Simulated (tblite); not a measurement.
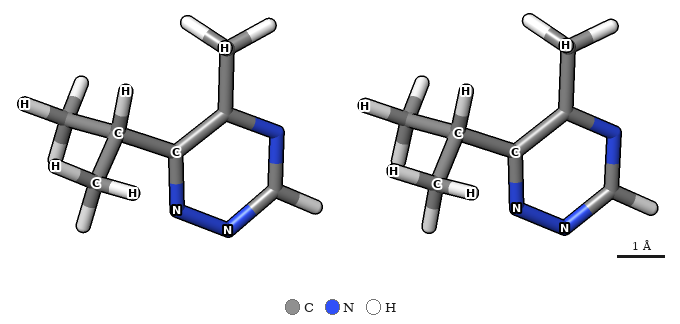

Two geometries of C$_{7}$H$_{11}$N$_{3}$, drawn at one scale. One is the start of a relaxation, the other its converged end. The picture is a stick view, seen at a tilt.

Computed with GFN2-xTB geometry optimisation, gas phase in tblite 0.8.0. 

Which of the two is the end point?

Answer. The right one is the relaxed one. The largest move after the best rigid fit is that of an H atom, 0.15 Å. By element the largest moves are H 0.15 Å, N 0.10 Å, C 0.09 Å. Near-neighbour distances that change, for instance: N–N 1.361 → 1.304 Å, C–N 1.373 → 1.323 Å, C–N 1.350 → 1.314 Å, C–C 1.388 → 1.413 Å. Bond angles that change, for instance: C–C–H 106.3° → 109.2°, C–C–H 111.6° → 108.9°, N–C–C 121.5° → 119.1°. The energy falls by 6.08 kcal/mol in 52 geometry steps.

Run time: the GFN2-xTB geometry optimisation behind this (21 atoms in its input) took 0.39 s of wall time on one thread of Arm Neoverse V1, with a peak memory of 0.18 GiB. The host was shared with other jobs.
